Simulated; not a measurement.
**C₄H₈N₂Pd (trans-PdH2(CNMe)2) (triplet): density, localisation and related maps**

```xyz
15

Pd   -0.0189    0.0004    0.2531
H     1.1938    0.0084   -0.8383
C    -0.0247    1.9524    0.4155
N    -0.0221    3.1340    0.2828
C    -0.0077    4.5202    0.0533
H     0.8552    4.7999   -0.5880
H     0.0735    5.0788    1.0099
H    -0.9401    4.8406   -0.4585
H    -1.1987   -0.0019   -0.8743
C    -0.0115   -1.9521    0.4104
N    -0.0013   -3.1331    0.2742
C     0.0207   -4.5215    0.0597
H    -0.0983   -4.7534   -1.0204
H    -0.8029   -5.0179    0.6154
H     0.9831   -4.9549    0.4051
```

Geometry: PBE-D4/def2-SVP; core potentials replace the inner electrons of Pd.

Level of theory: UKS PBE0-D4/def2-TZVP.

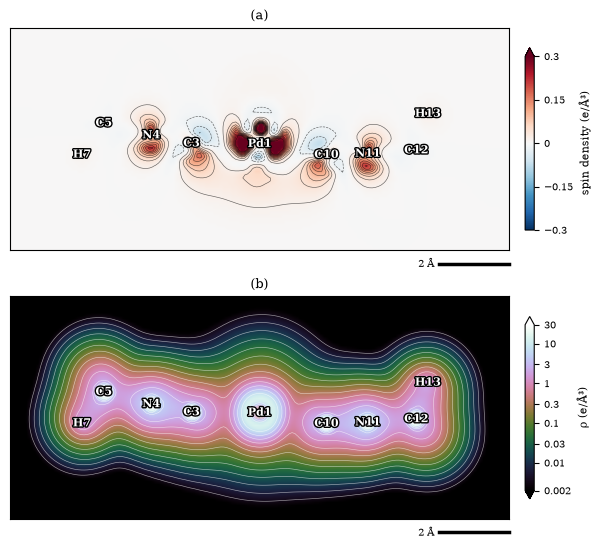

Figure 1. (a) spin density; (b) electron density on the plane of atoms Pd1, C3 and N4.

Describe what can be read from this map.

Answer. The section cuts through Pd, C, N and H sites. C–N (1.19 Å): ρ at the midpoint is about 3.3 e/Å³. C–Pd (1.96 Å): the density is about 0.92 e/Å³ at the midpoint. C–H (1.11 Å): ρ is about 2 e/Å³ halfway. The unpaired spin (2 electrons) lies mostly on Pd1 (about 0.8), H9 (about 0.3), H2 (about 0.3), C3 (about 0.2), C10 (about 0.1), N11 (about 0.1) and N4 (about 0.1), in electrons by Hirshfeld's partition.

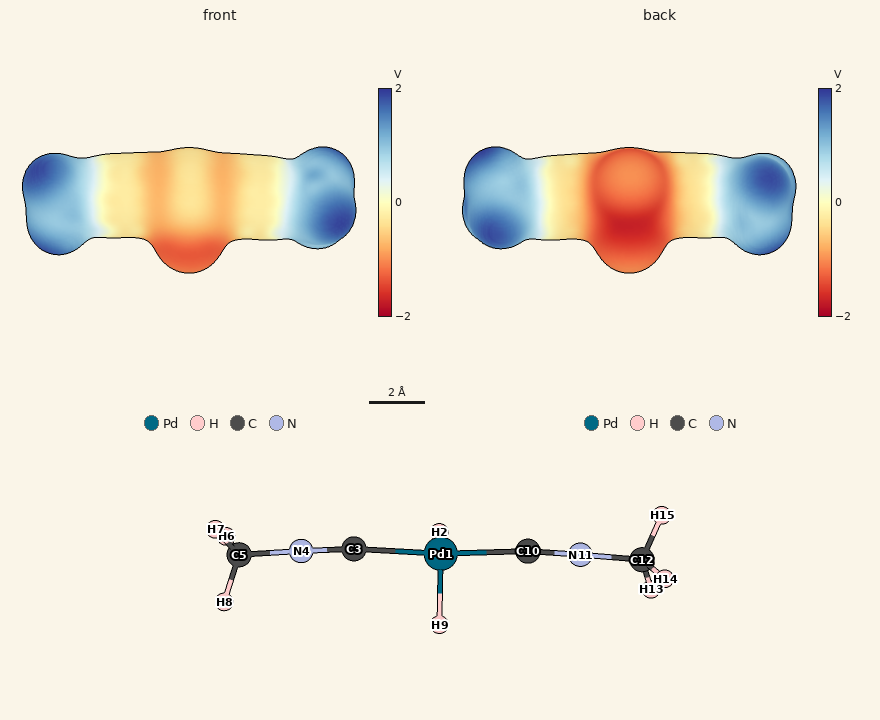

Figure 2. The molecular electrostatic potential painted on the density surface at 0.004 e/bohr³, seen from the front and from behind; red is negative and blue positive. The bare structure is drawn below in the same view.

Where is the surface potential most negative and most positive?

Answer. The most negative region (about −1.7 V) lies over Pd1, the most positive (about +1.9 V) over the H atoms.

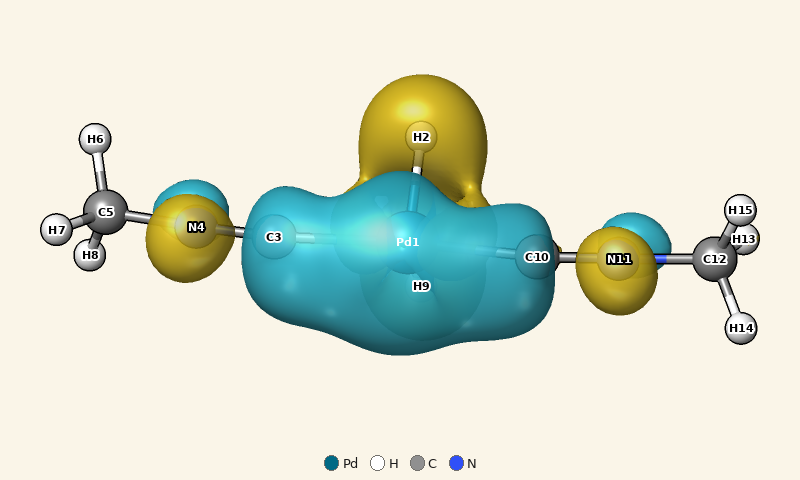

Figure 3. The HOMO (α) at ±0.1 Å⁻³ᐟ² (yellow and cyan are the two phases), seen at a tilt.

What is the character of this orbital?

Answer. Its weight (Hirshfeld) is mainly on Pd1 (about 40 %), C3 (about 10 %), C10 (about 10 %), H2 (about 10 %) and H9 (about 10 %). Its energy is −4.42 eV.

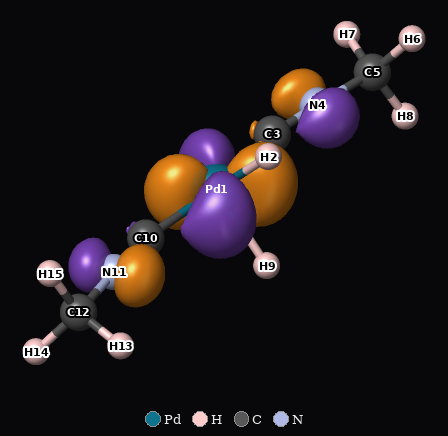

Figure 4. The HOMO (β) at ±0.15 Å⁻³ᐟ² (orange and purple are the two phases), seen at an oblique angle.

Describe this orbital and give its energy.

Answer. By Hirshfeld shares it lies mainly on Pd1 (about 65 %), N4 (about 10 %) and N11 (about 10 %). Its energy is −7.76 eV.

Cost: the PBE0-D4/def2-TZVP single point behind this (15 atoms in its input) needed 13 s on 4 threads of Intel Xeon Platinum 8259CL. The command was `dft run in.yaml --threads 4 --pin off --events-out ev --progress --plain --max-ram 8704MiB`. The host was shared, so the time is rough. The program was a development build.
